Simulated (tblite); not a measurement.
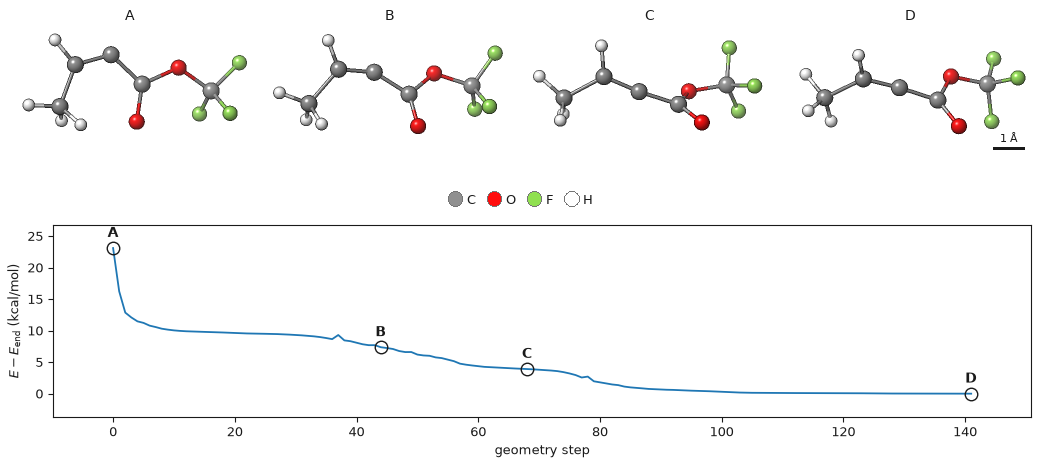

Frames of a relaxation of C$_{5}$H$_{4}$F$_{3}$O$_{2}$ (multiplicity 2), marked on the history of the run. The picture is a ball-and-stick view, seen at a tilt.

All numbers below come from GFN2-xTB geometry optimisation, gas phase (tblite 0.8.0). 

**What happens along the run?**

An H atom moves most after the best rigid fit: 1.79 Å. Largest moves by element: H 1.79 Å, O 1.67 Å, F 1.25 Å, C 1.20 Å. Among the contacts that change: C–C 1.478 → 1.385 Å, C–F 1.408 → 1.333 Å, C–O 1.391 → 1.330 Å, C–O 1.250 → 1.204 Å. Bond angles that change, for instance: C–C–C 124.3° → 176.0°, C–C–O 116.1° → 109.6°, H–C–H 114.4° → 108.4°. Among other motions, groups turn about C–C by about 60°. The energy falls by 23.1 kcal/mol in 141 geometry steps. Cost: 1.3 s on 1 thread of Arm Neoverse N1 (shared host). From step 0 to 44: an O atom moves most (0.90 Å), energy −15.7 kcal/mol. From step 44 to 68: O and F atoms move most (0.94 Å), energy −3.45 kcal/mol. From step 68 to 141: an H atom moves most (0.75 Å), energy −3.91 kcal/mol.

```tsv
step	E − E(0), kcal/mol
0	0.00
1	-6.87
2	-10.24
3	-11.01
4	-11.63
5	-11.88
6	-12.31
7	-12.54
8	-12.80
9	-12.95
10	-13.06
17	-13.36
24	-13.59
31	-13.85
38	-14.65
44	-15.74
51	-17.04
58	-18.51
65	-19.06
72	-19.43
79	-21.14
86	-22.18
93	-22.55
100	-22.81
107	-22.98
113	-23.01
120	-23.02
127	-23.08
134	-23.09
141	-23.10
```
